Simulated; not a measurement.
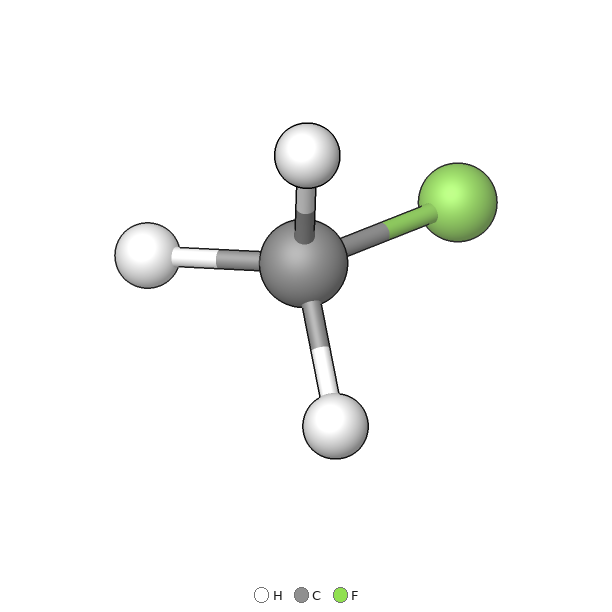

Computed geometry: PBE0-D4/def2-TZVP optimisation. Method: RKS PBE0-D4/def2-TZVP.

What does the calculation give?

The species is CH₃F.
- dipole moment: 1.79 D
- harmonic zero-point energy: 103.3 kJ/mol

The PBE0-D4/def2-TZVP vibrational analysis behind this (5 atoms in its input) needed 2.9 s (wall time) on 8 threads of Arm Neoverse V1. The host was shared with other jobs. The program was a development build.
